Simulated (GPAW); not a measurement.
# Near-edge structure at the N K edge of wurtzite (AlN)₁₋ₓ(ScN)ₓ at x = 0.5, part 3 of 3

What does the N K edge look like in wurtzite (AlN)₁₋ₓ(ScN)ₓ at x = 0.5?

GPAW 26.7.0; X-ray absorption from dipole matrix elements to empty bands, plane-wave PAW PBE.

So far. Step 5 (Spectrum with XCH, N atom 2): Main maxima below 24 eV (height): 1.5 eV (1.41), 6.5 eV (1.99) and 21.5 eV (1.10). A K edge sees empty p states; the first features are N p mixed into the empty d states of the Sc neighbours, and the broad ones above probably into the cations' higher empty bands. Step 5 (Spectrum with XCH, N atom 2): The total-energy difference is 405.40 eV.

## (7) Spectrum with XCH, Al atom 3

The holes are 5.3 Å apart. The excited electron is kept in the cell, where it fills the lowest empty states and screens the hole. After the field has converged, empty bands are computed with the density fixed and the dipole matrix elements are summed.

The absorber has 1 N at 1.90 Å, 1 N at 1.92 Å, 1 N at 1.95 Å and 1 N at 1.96 Å (tetrahedral).

xas.py reads:

```python
import numpy as np
from ase import Atoms
from ase.parallel import parprint, paropen
from gpaw import GPAW, PW, FermiDirac, Mixer, MixerDif, setup_paths
from gpaw.test import gen
setup_paths.insert(0, '.')
gen('Al', name='fch1s', xcname='PBE', corehole=(1, 0, 1), write_xml=True)
from gpaw.mpi import world
world.barrier()

atoms = Atoms('ScNAlNAlNScNAlNAlNScNScN',
    cell=[[6.602, 0, 0],
     [0, 5.7175, 0],
     [0, 0, 5.281]],
    scaled_positions=[[0.0093019, 0.0099646, 0.0028129],
     [0.0158124, 0.3547569, 0.1357525],
     [0.0054882, 0.3375787, 0.4990546],
     [0.003861, 0.0181311, 0.6012335],
     [0.2562156, 0.491856, 0.0017088],
     [0.2685005, 0.8153028, 0.0992098],
     [0.2560735, 0.8256659, 0.5038542],
     [0.2521039, 0.4767903, 0.6344016],
     [0.4948135, 0.0031904, 0.9982033],
     [0.4810835, 0.3149619, 0.1344991],
     [0.4938173, 0.3257794, 0.5018328],
     [0.4972429, 0.0188128, 0.6366815],
     [0.742877, 0.4946581, 0.0079445],
     [0.7376875, 0.8489715, 0.1006387],
     [0.745846, 0.8397317, 0.5030619],
     [0.7476151, 0.4801072, 0.5993334]],
    pbc=True)
atoms.calc = calc = GPAW(legacy_gpaw=True, mode=PW(500, force_complex_dtype=True), xc='PBE', setups={2: 'fch1s'},
    kpts={'size': (3, 3, 3), 'gamma': True}, occupations=FermiDirac(0.04),
    charge=-1, mixer=Mixer(0.1, 5, 50), maxiter=150,
    convergence={'density': 0.0001, 'eigenstates': 1e-6}, txt='scf.txt')
energy = atoms.get_potential_energy() + calc.get_reference_energy()
ef = calc.get_fermi_level()
out = dict(energy=energy, fermi=ef, forces=atoms.get_forces().tolist())
parprint(f'all-electron energy {energy:.4f} eV, Fermi level {ef:.4f} eV')
ev = np.array([[calc.get_eigenvalues(k, s) for k in range(len(calc.get_ibz_k_points()))] for s in range(calc.get_number_of_spins())])
out['homo'], out['lumo'], out['counts'] = ev[ev < ef].max(), ev[ev > ef].min(), sorted(set((ev < ef).sum((0, 2)).tolist()))
out['filled'] = (ev[:, 0] < ef).sum(1).tolist()

from ase.units import Ha
from gpaw.xas import dipole_matrix_elements
nb = int(calc.get_number_of_electrons() / 2) + 124
top, nb = nb, nb + 8 + nb // 12
nscf = calc.fixed_density(kpts={'size': (4, 4, 4), 'gamma': True}, nbands=nb,
    convergence={'bands': top, 'eigenstates': 5e-3}, maxiter=60, txt='nscf.txt')
cell = atoms.cell.array
ops = [cell.T @ U.T @ np.linalg.inv(cell.T) for U in nscf.wfs.kd.symmetry.op_scc]
filled = [48]  # bands filled in the ground state, by spin
E = np.arange(-6, 30, 0.1)
fwhm = np.interp(E, [4, 25], [0.9, 3.5])
Y, X, zero, highest = 0, 0, 1e9, 1e9
for spin in range(nscf.get_number_of_spins()):
    wfs = nscf.wfs
    mine = wfs.bd.get_slice()  # this rank's bands
    A = dipole_matrix_elements(wfs.setups[2])
    eps = np.zeros((wfs.kd.nibzkpts, nb))
    d = np.zeros((3, A.shape[1], wfs.kd.nibzkpts, nb), complex)
    for kpt in wfs.kpt_u:
        if kpt.s == spin and 2 in kpt.P_ani:
            eps[kpt.k, mine] = kpt.eps_n * Ha
            d[:, :, kpt.k, mine] = (kpt.weight * wfs.nspins / 2) ** 0.5 * np.inner(A, kpt.P_ani[2])
    world.sum(eps)
    world.sum(d)
    T = np.einsum('amkn,bmkn->abkn', d, d.conj()).real
    T = sum(np.einsum('ai,ijkn,bj->abkn', R, T, R) for R in ops) / len(ops)
    empty = np.ones_like(eps, bool) & (np.arange(nb) >= filled[spin])
    zero, highest = min(zero, eps[empty].min()), min(highest, eps[:, top - 1].min())
    lines = [(eps, T, empty)] if spin == 0 else lines + [(eps, T, empty)]
for eps, T, empty in lines:
    f = np.einsum('aakn->akn', T).reshape(3, -1)
    x = eps.ravel() - zero
    w = np.interp(x, E, fwhm) / 2.35482
    g = np.exp(-0.5 * ((E[:, None] - x) / w) ** 2) / (w * (2 * np.pi) ** 0.5)
    Y = Y + (f * empty.ravel()) @ g.T
    X = X + (f * ~empty.ravel()) @ g.T
out.update(E=E.round(2).tolist(), xas=Y.tolist(), xes=X.tolist(), zero=zero, valid=highest - zero, nk=len(eps), nb=nb)
for i in range(0, len(E), 10):
    parprint(f'{E[i]:7.2f}', *(f'{v:10.3e}' for v in Y[:, i]))
import json
with paropen('out.json', 'w') as f:
    json.dump(out, f)
```

Started as:

```bash
> OMP_NUM_THREADS=1 mpirun -n 4 gpaw python xas.py
```

Numbers of over 12 decimals in the logs are rounded to 6 here.

The log of the run:

```text
Input parameters:
  charge: -1
  convergence: {density: 0.0001,
                eigenstates: 1e-06}
  kpts: {gamma: True,
         size: (3, 3, 3)}
  maxiter: 150
  mixer: {backend: pulay,
          beta: 0.1,
          method: separate,
          nmaxold: 5,
          weight: 50}
  mode: {ecut: 500.0,
         force_complex_dtype: True,
         name: pw}
  occupations: {fixmagmom: False,
[...]
*p    :     0.565617
*d    :     0.000000
--------------------------------

Diagonalizing with gridspacing h=0.050

state   all-electron     PAW
-------------------------------
3s:      -0.681863    -0.682021
3p:      -0.434383    -0.434559
*d:                   -0.135907
*f:                   -0.021975
-------------------------------
all-electron energy -119969.8330 eV, Fermi level 8.8742 eV
[...]
28.00  4.537e-06  4.238e-06  4.242e-06
  29.00  4.221e-06  3.835e-06  3.890e-06
[key lines of the parts left out:]
Converged after 22 iterations.
Dipole moment: (-11.109155, -7.983478, -7.886529) |e|*Ang
Free energy:   -127.056099
Fermi level: 8.87422
```

Elapsed: 3.2 min, on 4 MPI ranks of Intel Xeon at 2.70GHz, shared host; peak memory 0.58 GiB.

The Al K spectrum, Al atom 3, excited-electron core hole (neutral cell) (energy from the bottom of the conduction band, which holds the excited electron; intensity scaled to a mean of 1 over the first 20 eV):

| E (eV) | isotropic | ε ∥ x | ε ∥ y | ε ∥ z |
| --- | --- | --- | --- | --- |
| -2.0 | 0.00 | 0.00 | 0.00 | 0.00 |
| -0.5 | 0.01 | 0.00 | 0.01 | 0.01 |
| 1.0 | 0.74 | 0.58 | 0.87 | 0.78 |
| 2.5 | 0.63 | 0.66 | 0.53 | 0.69 |
| 4.0 | 0.98 | 0.73 | 1.13 | 1.08 |
| 5.5 | 2.09 | 1.90 | 2.14 | 2.23 |
| 7.0 | 1.37 | 2.00 | 0.93 | 1.19 |
| 8.5 | 1.26 | 1.87 | 1.25 | 0.65 |
| 10.0 | 0.92 | 0.67 | 1.07 | 1.01 |
| 11.5 | 0.83 | 0.58 | 0.79 | 1.11 |
| 13.0 | 0.74 | 0.70 | 0.62 | 0.92 |
| 14.5 | 0.86 | 0.81 | 0.84 | 0.94 |
| 16.0 | 1.05 | 1.04 | 1.14 | 0.95 |
| 17.5 | 1.05 | 1.10 | 1.06 | 0.99 |
| 19.0 | 0.83 | 0.84 | 0.81 | 0.84 |
| 20.5 | 0.65 | 0.56 | 0.71 | 0.67 |
| 22.0 | 0.59 | 0.48 | 0.71 | 0.59 |
| 23.5 | 0.58 | 0.53 | 0.67 | 0.55 |
| 25.0 | 0.59 | 0.60 | 0.61 | 0.55 |
| 26.5 | 0.57 | 0.60 | 0.56 | 0.55 |
| 28.0 | 0.52 | 0.54 | 0.51 | 0.51 |

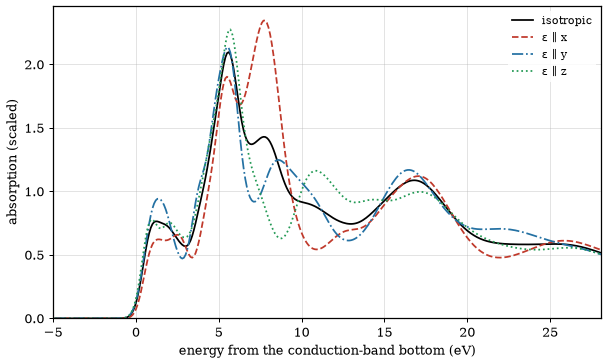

The Al K edge, Al atom 3, excited-electron core hole (neutral cell): main maxima at 5.6, 7.7 and 16.8 eV.

Main maxima below 24 eV (height): 1.2 eV (0.76), 5.6 eV (2.10), 7.7 eV (1.43) and 16.8 eV (1.09). A K edge sees empty p states on the absorber.

The total-energy difference is 1572.76 eV. One term is added: -13.99 eV, since the hole is spin-paired here and a spin-polarised one costs that much less in the free atom (computed apart). The photon energy is then 1558.77 eV. The tabulated edge of the element is 1559 eV. The functional leaves an error of a few eV in such absolute values.

## (8) Results

```json
{
  "absorber and edge": "N K, atom 2 of the ground-state input (counted from 1)",
  "surroundings": "1 Al at 1.91 Å, 1 Al at 1.92 Å, 1 Sc at 2.08 Å and 1 Sc at 2.09 Å (distorted tetrahedral)",
  "highest intensity below 16 eV": "6.5 eV above the zero, height 1.99",
  "photon energy of the zero, with the added terms": "397.6 eV (raw 405.4 eV; uncertain by a few eV)"
}
```

**Reading.** The N K edge of atom 2, with 1 Al at 1.91 Å, 1 Al at 1.92 Å, 1 Sc at 2.08 Å and 1 Sc at 2.09 Å (distorted tetrahedral), has its highest intensity of the first 16 eV at 6.5 eV above the zero, near 404 eV in photon energy (uncertain by a few eV), 2.0 times the mean level of the first 20 eV (Gaussian full width 0.9 eV up to 4 eV, rising linearly to 3.5 eV at 25 eV). At the N K edge of atom 2 polarisation matters most near 1.4 eV, where the curves differ by 1.0 on this scale. The holes are only 5.3 Å apart, so the shape is probably not converged with cell size; no larger cell was run here. The mesh is coarse (0.30 Å⁻¹ between points), so small maxima may be mesh ripples.

[Banner, clock and machine lines of the logs are left out without a mark of their own.]

[Logs are printed without paths, hosts, clocks, repeated set-up lines and the standing remarks that a program may print on its own settings, such as how far it seeks lower states.]

[Hosts, paths, dates, database ids (printed as entryN), source tags and the programs' standing remarks are cut or masked in the printed files.]

[Lists of maxima count a maximum above −3 eV only where it reaches 4 % of the highest in the window and stands out from its surroundings by 2 % of it (1.5 % where it reaches 55 %); shoulders and weaker maxima are passed over, and of the rest the first, up to two pre-edge ones and the few strongest are named.]
